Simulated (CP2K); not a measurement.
# Sulfamide: bond lengths and angles

Sulfamide (N₂H₄SO₂), its geometry optimised with PBE in CP2K. Hydrogen atoms carry no label.

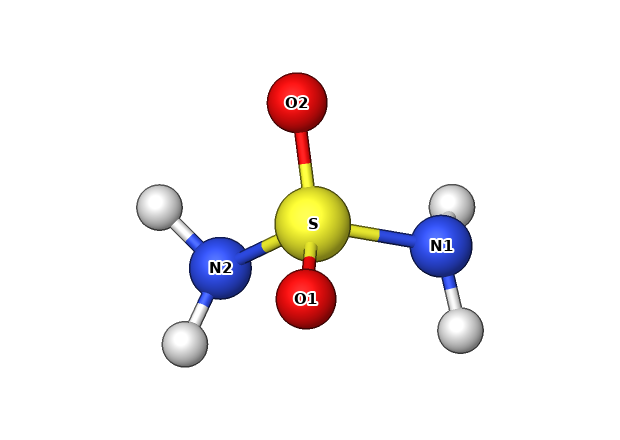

The atoms other than hydrogen don't lie in one plane. Among the bonds without hydrogen the shortest is an S–O bond with 1.442 Å, the longest an S–N bond with 1.680 Å. The four neighbours of S form a tetrahedron.

| bond | length (Å) |
| --- | --- |
| N1–S | 1.656 |
| S–N2 | 1.680 |
| S–O1 | 1.444 |
| S–O2 | 1.442 |

```
  angle  degrees
N1–S–N2    106.1
N1–S–O1    104.8
N1–S–O2    106.9
N2–S–O1    109.1
N2–S–O2    105.0
O1–S–O2    123.9
```

Run time: 4.4 min on 2 threads of Intel Xeon 6975P-C (Granite Rapids), shared host (CP2K, relaxation, PBE, H4N2O2S, 9 atoms, basis TZV2P-MOLOPT).
